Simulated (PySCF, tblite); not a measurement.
**CBrF3N2, a complex of two parts: NMR shifts, interaction energy, infrared bands, spin-spin couplings and core binding energies**

Wanted: the NMR shifts, interaction energy, infrared bands, spin-spin couplings and core binding energies for `FC(F)(F)Br` with `N#N`.

Programs: tblite 0.8.0 and PySCF 2.14.0. All values are calculated, for the isolated system unless a continuum is named. Atoms count from 0, parts from 1.

## 1. Starting point

7 atoms, charge 0, multiplicity 1; geometry: rigid parts in contact. Parts: 1 = atoms 0–4, `FC(F)(F)Br`, charge 0; 2 = atoms 5–6, `N#N`, charge 0.

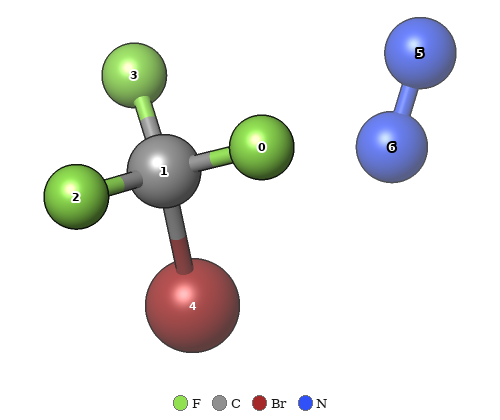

The starting geometry (fluorine green, carbon grey, bromine red, nitrogen blue), atoms numbered.

## 2. Bringing the parts together with GFN2-xTB

What the job is given:

```
{"job": {"kind": "dock", "xc": "GFN2-xTB", "basis": "xTB"}, "charge": 0, "multiplicity": 1, "parts": [{"atoms": "0-4", "charge": 0, "multiplicity": 1}, {"atoms": "5-6", "charge": 0, "multiplicity": 1}]}
F     -0.600585    -0.084633     1.220649
C     -0.116240    -0.005356    -0.003424
F     -0.501226    -1.067358    -0.683631
F     -0.602608     1.073448    -0.585373
Br     1.820659     0.083899     0.051779
N      0.447274     3.162508     2.039399
N      1.292825     2.512784     1.776521
```

With the program's defaults for keys left out, this is: GFN2-xTB search for minima from random contacts, gas phase.

The run is started by

```bash
> OMP_NUM_THREADS=1 python cluster_run.py task.json out
```

One launch serves the whole session: the jobs run in the order shown.

The program printed:

```text
step      E/eV     max force
  0    -712.28882    0.119
  1    -712.28911    0.241
  2    -712.28987    0.134
  3    -712.29067    0.126
  4    -712.29318    0.117
  5    -712.29410    0.106
  6    -712.29599    0.136
  7    -712.29712    0.149
  8    -712.29853    0.146
  9    -712.30039    0.135
 10    -712.30246    0.149
 11    -712.30391    0.120
 12    -712.30454    0.070
 13    -712.30486    0.050
 14    -712.30514    0.042
 15    -712.30528    0.026
 16    -712.30532    0.023
 17    -712.30534    0.024
 18    -712.30538    0.035
 19    -712.30546    0.035
 20    -712.30561    0.054
 21    -712.30588    0.073
 22    -712.30627    0.176
 23    -712.30689    0.238
 24    -712.30872    0.394
 25    -712.30862    0.374
 26    -712.31039    0.305
 27    -712.31087    0.215
 28    -712.31152    0.326
 29    -712.31209    0.138
 30    -712.31313    0.272
 31    -712.31397    0.314
 32    -712.31411    0.185
 33    -712.31468    0.270
 34    -712.31501    0.136
 35    -712.31537    0.137
 36    -712.31584    0.127
 37    -712.31604    0.040
 38    -712.31586    0.320
 39    -712.31620    0.023
 40    -712.31625    0.020
 41    -712.31632    0.065
 42    -712.31634    0.013

distinct minima (kcal/mol above the one taken): 0.00 0.56 0.20 0.37
by PBE0-D3(BJ)/def2-SVP single points: 0.00 0.00 0.03 0.27
binding energy -1.137 kcal/mol
```

The steps of the relaxation: (not every step is listed)

```tsv
step	energy from step 0 (eV)	largest force (eV/Å)
0	0.0000	0.1188
1	-0.0003	0.2413
2	-0.0010	0.1334
3	-0.0018	0.1266
4	-0.0044	0.1173
5	-0.0053	0.1063
6	-0.0072	0.1354
7	-0.0083	0.1495
8	-0.0097	0.1462
10	-0.0136	0.1482
12	-0.0157	0.0701
14	-0.0163	0.0424
16	-0.0165	0.0228
18	-0.0166	0.0348
20	-0.0168	0.0543
22	-0.0175	0.1766
24	-0.0199	0.3940
26	-0.0216	0.3055
28	-0.0227	0.3267
30	-0.0243	0.2717
32	-0.0253	0.1857
34	-0.0262	0.1365
36	-0.0270	0.1275
37	-0.0272	0.0402
38	-0.0270	0.3205
39	-0.0274	0.0234
40	-0.0274	0.0206
41	-0.0275	0.0657
42	-0.0275	0.0124
```

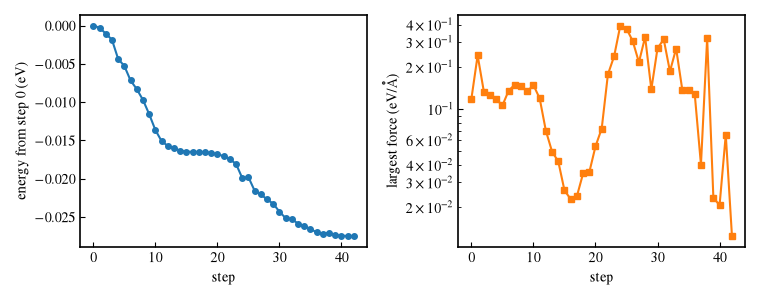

Energy and force, step by step.

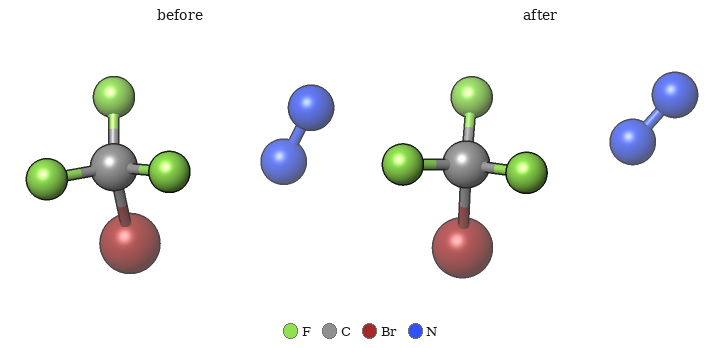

The geometry before (left) and after (right).

Distances of close pairs at the start and the end, largest changes first:

```tsv
bond	before (Å)	after (Å)	change (Å)
C1–Br4	1.940	1.936	-0.004
C1–F3	1.319	1.320	+0.001
F0–C1	1.319	1.319	+0.001
C1–F2	1.319	1.319	+0.001
N5–N6	1.098	1.098	-0.000
```

Contacts between the parts in the structure taken on (a selection, picked against the atoms' radii; other short pairs can be missing):

```tsv
atoms	distance (Å)	kind (by distance and angle)	angle (°)
F0···N6	2.93	inside the van der Waals sum	–
```

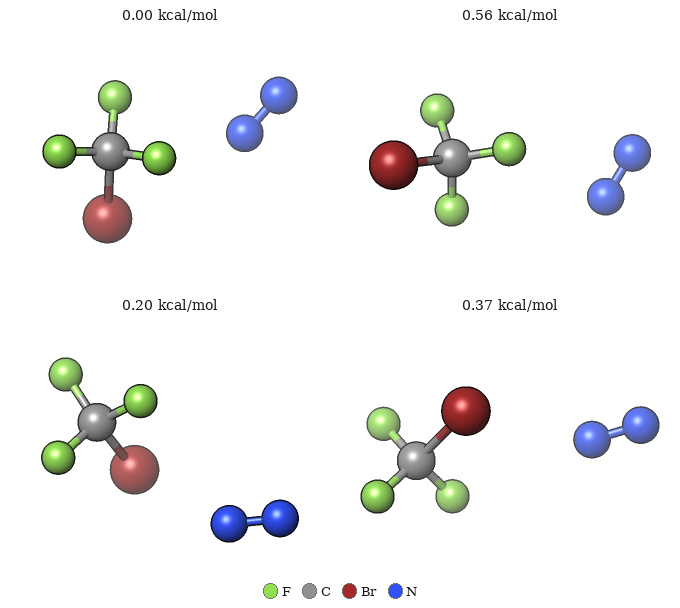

The minima found from 6 starts, with xTB energies counted from the lowest.

## 3. Relaxing the molecule at PBE0-D3(BJ)/def2-SVPD

What the job is given:

```
{"job": {"xc": "PBE0", "basis": "def2-SVPD", "d3": "d3bj", "grid": 2, "kind": "geom", "shake": 0.01}, "charge": 0, "multiplicity": 1, "parts": [{"atoms": "0-4", "charge": 0, "multiplicity": 1}, {"atoms": "5-6", "charge": 0, "multiplicity": 1}]}
F     -0.376419    -0.065187     1.265054
C     -0.043660    -0.025406    -0.010800
F     -0.682231    -0.999766    -0.647442
F     -0.374917     1.132145    -0.542034
Br     1.875239    -0.249364    -0.179771
N      0.393677     3.346073     2.164002
N      0.979028     2.502792     1.744063
```

The program printed:

```text
step   0  E = -3019.94562099  max force = 0.028369
step   1  E = -3019.94706645  max force = 0.003826
step   2  E = -3019.94713150  max force = 0.001512
step   3  E = -3019.94716075  max force = 0.000730
step   4  E = -3019.94718110  max force = 0.000511
step   5  E = -3019.94720986  max force = 0.001074
step   6  E = -3019.94722532  max force = 0.000848
step   7  E = -3019.94723430  max force = 0.000326
optimisation converged
```

Wall time 84 s (1 thread of Arm Neoverse V2, shared host); peak memory 0.76 GiB.

Along the way:

```tsv
step	energy from step 0 (eV)	largest force component (eV/Å)
0	0.0000	1.4588
1	-0.0393	0.1967
2	-0.0411	0.0778
3	-0.0419	0.0375
4	-0.0425	0.0263
5	-0.0432	0.0552
6	-0.0437	0.0436
7	-0.0439	0.0168
```

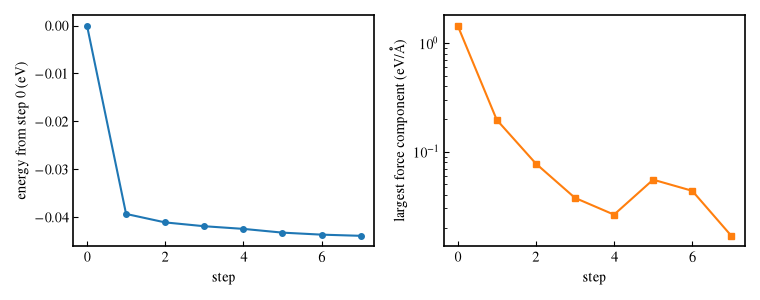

Energy and largest force along the relaxation.

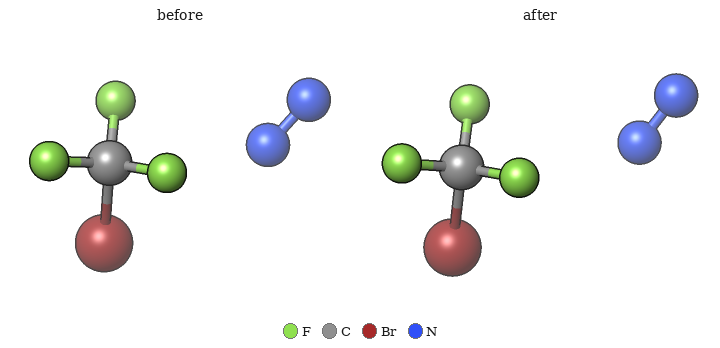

The geometry before (left) and after (right).

Close pairs (by a distance rule), those that changed most:

```tsv
bond	before (Å)	after (Å)	change (Å)
C1–Br4	1.939	1.927	-0.012
N5–N6	1.109	1.098	-0.011
C1–F2	1.328	1.322	-0.006
C1–F3	1.316	1.322	+0.006
F0–C1	1.319	1.322	+0.002
```

The next job starts from the end point, and lists it.

```tsv
at the end point	value
rotational constants (GHz, main isotopes)	2.169, 1.027, 0.793
dipole moment (D)	0.51
```

Contacts at the end point (a selection, picked against the atoms' radii; other short pairs can be missing):

```tsv
atoms	distance (Å)	kind (by distance and angle)	angle (°)
F0···N6	3.29	at van der Waals distance	–
```

Against the parts relaxed at this level the binding energy is -1.46 kcal/mol, without counterpoise.

## 4. NMR shieldings: PBE0/pcSseg-2

What the job is given:

```
{"job": {"kind": "nmr", "xc": "PBE0", "basis": "pcSseg-2"}, "charge": 0, "multiplicity": 1, "parts": [{"atoms": "0-4", "charge": 0, "multiplicity": 1}, {"atoms": "5-6", "charge": 0, "multiplicity": 1}]}
F     -0.356858    -0.216333     1.176025
C     -0.032707    -0.177789    -0.104610
F     -0.699358    -1.125451    -0.740485
F     -0.387318     0.996003    -0.598241
Br     1.863568    -0.446895    -0.320268
N      0.349845     3.465157     2.238160
N      1.027126     2.688858     1.858883
```

With the program's defaults for keys left out, this is: GIAO PBE0/pcSseg-2 NMR shielding, non-relativistic, gas phase.

The program printed:

```text
coarse grid: 38656 points
cycle   1  E = -3020.6378227961  dE = -2.395e-01  |g| = 1.316e+00  |ddm| = 2.094e+00
cycle   2  E = -3020.4289116265  dE =  2.089e-01  |g| = 1.628e+00  |ddm| = 9.729e-01
cycle   3  E = -3020.7942286642  dE = -3.653e-01  |g| = 2.693e-01  |ddm| = 6.962e-01
cycle   4  E = -3020.8038744167  dE = -9.646e-03  |g| = 7.791e-02  |ddm| = 1.244e-01
cycle   5  E = -3020.8042769445  dE = -4.025e-04  |g| = 2.845e-02  |ddm| = 3.723e-02
cycle   6  E = -3020.8044144767  dE = -1.375e-04  |g| = 8.522e-03  |ddm| = 1.434e-02
cycle   7  E = -3020.8044257201  dE = -1.124e-05  |g| = 2.412e-03  |ddm| = 4.873e-03
cycle   8  E = -3020.8044268977  dE = -1.178e-06  |g| = 3.789e-04  |ddm| = 1.665e-03
final grid: 81080 points
cycle   9  E = -3020.8044352201  dE = -2.259e-08  |g| = 4.679e-04  |ddm| = 1.193e-03
cycle  10  E = -3020.8044351841  dE =  3.600e-08  |g| = 5.992e-04  |ddm| = 6.503e-04
cycle  11  E = -3020.8044352655  dE = -8.139e-08  |g| = 1.020e-04  |ddm| = 3.913e-04
cycle  12  E = -3020.8044352668  dE = -1.310e-09  |g| = 2.567e-05  |ddm| = 4.520e-05
cycle  13  E = -3020.8044352670  dE = -1.164e-10  |g| = 5.689e-06  |ddm| = 1.369e-05
converged SCF energy = -3020.8044352670

GIAO shielding tensors (ppm)
atom      isotropic    diamagn.    paramagn.     s11        s22        s33       span
  0 F      195.542     470.195    -274.653    137.981    144.281    304.363    166.382
  1 C       37.176     238.061    -200.886     29.084     29.961     52.483     23.399
  2 F      194.445     468.508    -274.063    135.913    141.267    306.155    170.242
  3 F      195.579     470.441    -274.862    137.949    144.057    304.731    166.782
  4 Br    1723.196    3123.603   -1400.407   1091.053   1106.214   2972.321   1881.268
  5 N      -94.379     324.258    -418.637   -311.781   -310.421    339.066    650.847
  6 N      -94.127     325.565    -419.692   -312.653   -310.084    340.356    653.009

== part 1 alone, relaxed ==
coarse grid: 28416 points
cycle   1  E = -2911.1950846308  dE = -3.704e-01  |g| = 1.313e+00  |ddm| = 1.718e+00
cycle   2  E = -2910.9842959373  dE =  2.108e-01  |g| = 1.629e+00  |ddm| = 9.665e-01
cycle   3  E = -2911.3500409188  dE = -3.657e-01  |g| = 2.663e-01  |ddm| = 6.931e-01
cycle   4  E = -2911.3594849701  dE = -9.444e-03  |g| = 7.399e-02  |ddm| = 1.193e-01
cycle   5  E = -2911.3599050658  dE = -4.201e-04  |g| = 1.149e-02  |ddm| = 3.187e-02
cycle   6  E = -2911.3599235213  dE = -1.846e-05  |g| = 3.499e-03  |ddm| = 9.021e-03
cycle   7  E = -2911.3599261004  dE = -2.579e-06  |g| = 6.375e-04  |ddm| = 2.452e-03
final grid: 59096 points
cycle   8  E = -2911.3599327282  dE = -1.802e-08  |g| = 6.942e-04  |ddm| = 9.427e-04
cycle   9  E = -2911.3599326816  dE =  4.659e-08  |g| = 8.135e-04  |ddm| = 8.791e-04
cycle  10  E = -2911.3599328174  dE = -1.358e-07  |g| = 1.328e-04  |ddm| = 5.062e-04
cycle  11  E = -2911.3599328199  dE = -2.551e-09  |g| = 1.029e-05  |ddm| = 6.374e-05
cycle  12  E = -2911.3599328200  dE = -2.046e-11  |g| = 3.260e-06  |ddm| = 9.851e-06
converged SCF energy = -2911.3599328200

GIAO shielding tensors (ppm)
atom      isotropic    diamagn.    paramagn.     s11        s22        s33       span
  0 F      195.125     468.209    -273.083    137.121    141.814    306.442    169.321
  1 C       37.245     237.047    -199.802     29.508     29.643     52.584     23.076
  2 F      195.211     468.183    -272.972    137.374    142.075    306.184    168.810
  3 F      195.130     468.256    -273.126    137.142    141.839    306.408    169.266
  4 Br    1732.423    3123.343   -1390.921   1105.694   1106.849   2984.725   1879.031

== part 2 alone, relaxed ==
coarse grid: 2128 points
cycle   1  E = -109.4387638279  dE =  1.286e-01  |g| = 9.590e-02  |ddm| = 1.183e+00
cycle   2  E = -109.4401509292  dE = -1.387e-03  |g| = 4.610e-02  |ddm| = 1.054e-01
cycle   3  E = -109.4405582957  dE = -4.074e-04  |g| = 8.180e-03  |ddm| = 5.344e-02
cycle   4  E = -109.4405715946  dE = -1.330e-05  |g| = 5.025e-04  |ddm| = 6.745e-03
cycle   5  E = -109.4405716338  dE = -3.923e-08  |g| = 8.623e-05  |ddm| = 7.324e-04
final grid: 21984 points
cycle   6  E = -109.4443769549  dE = -9.776e-06  |g| = 2.322e-03  |ddm| = 9.278e-03
cycle   7  E = -109.4443776031  dE = -6.483e-07  |g| = 1.546e-03  |ddm| = 3.637e-03
cycle   8  E = -109.4443780899  dE = -4.867e-07  |g| = 2.155e-05  |ddm| = 1.561e-03
cycle   9  E = -109.4443780899  dE = -6.688e-11  |g| = 6.159e-06  |ddm| = 3.220e-05
converged SCF energy = -109.4443780899

GIAO shielding tensors (ppm)
atom      isotropic    diamagn.    paramagn.     s11        s22        s33       span
  0 N      -93.813     325.007    -418.820   -310.544   -310.544    339.649    650.193
  1 N      -93.813     325.007    -418.820   -310.544   -310.544    339.649    650.193
```

It took 51 s on 1 thread of Arm Neoverse V2, shared host; peak memory 1.1 GiB.

No reference compound was run at this level, so shieldings alone are listed.

```tsv
atoms	environment	σ (ppm)
C1	carbon bonded to Br, 3 F	37.2
F2	fluorine bonded to C	194.4
F0	fluorine bonded to C	195.5
F3	fluorine bonded to C	195.6
Br4	bromine bonded to C	1723
N5	nitrogen bonded to N	-94.4
N6	nitrogen bonded to N	-94.1
```

The run also stored atomic charges by several schemes (e):

```tsv
atoms	Mulliken	IAO	Hirshfeld	ESP fit
F0	-0.20	-0.26	-0.08	0.02
C1	0.67	0.76	0.25	-0.08
F2	-0.19	-0.26	-0.08	0.01
F3	-0.20	-0.26	-0.08	0.02
Br4	-0.09	0.01	-0.01	0.03
N5	0.00	0.00	0.00	-0.01
N6	0.00	0.00	0.00	0.01
```

IAO charges:

```tsv
atom	value (e)
F0	-0.26
C1	0.76
F2	-0.26
F3	-0.26
Br4	0.01
N5	0.00
N6	0.00
```

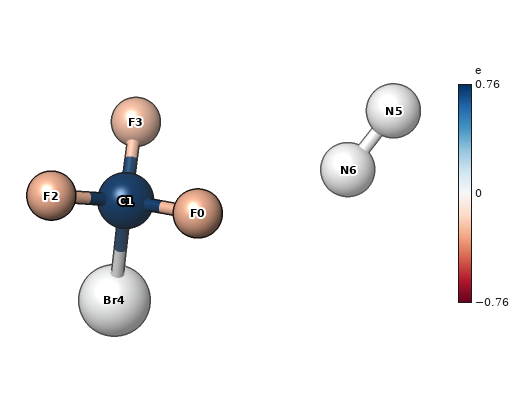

IAO charges, as colours on the atoms.

Mayer bond orders: F0–C1 1.07, C1–F2 1.08, C1–F3 1.07, C1–Br4 1.06, N5–N6 2.72.

What binding changes (parts relaxed alone, same level, their own basis):

```tsv
atom	σ alone (ppm)	σ in the cluster	shift on binding (ppm)
Br4	1732.42	1723.20	+9.23
F2	195.21	194.45	+0.77
N5	-93.81	-94.38	+0.57
F3	195.13	195.58	-0.45
F0	195.13	195.54	-0.42
```

(Continued in part 2 of 3.)
